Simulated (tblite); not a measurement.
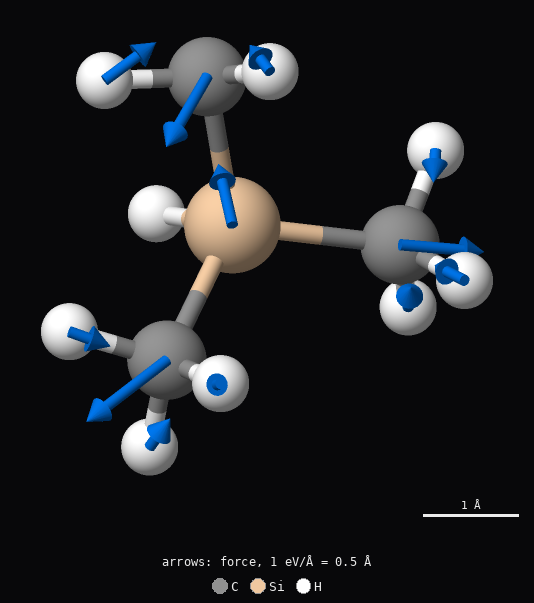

Starting geometry of C3H9Si (multiplicity 2) with the computed forces as blue arrows. Style: ball-and-stick. Shown at a tilt.

Theory: tblite, GFN2-xTB geometry optimisation, gas phase. 

### What follows when this structure is relaxed?

It isn't relaxed: the largest force vector, on a C atom, is 2.41 eV/Å. The final displacements follow the starting forces only in part (cosine between the two patterns 0.30). After 70 geometry steps the energy has fallen by 14.0 kcal/mol. An H atom moves most after the best rigid fit: 0.58 Å. By element the largest moves are H 0.58 Å, C 0.22 Å, Si 0.11 Å. Among the contacts that change: C–Si 1.847 → 1.912 Å, C–H 1.127 → 1.076 Å, C–H 1.107 → 1.076 Å, C–Si 1.869 → 1.848 Å. Bond angles that change, for instance: Si–C–H 104.9° → 122.4°, Si–C–H 112.3° → 123.2°, C–Si–C 114.4° → 109.3°. Among other motions, groups turn about C–Si by about 20°.

Timing: the GFN2-xTB geometry optimisation behind this (13 atoms in its input) took 0.32 s of wall time on one thread of Arm Neoverse V1, with a peak memory of 0.17 GiB. The host was shared, so the time is rough.
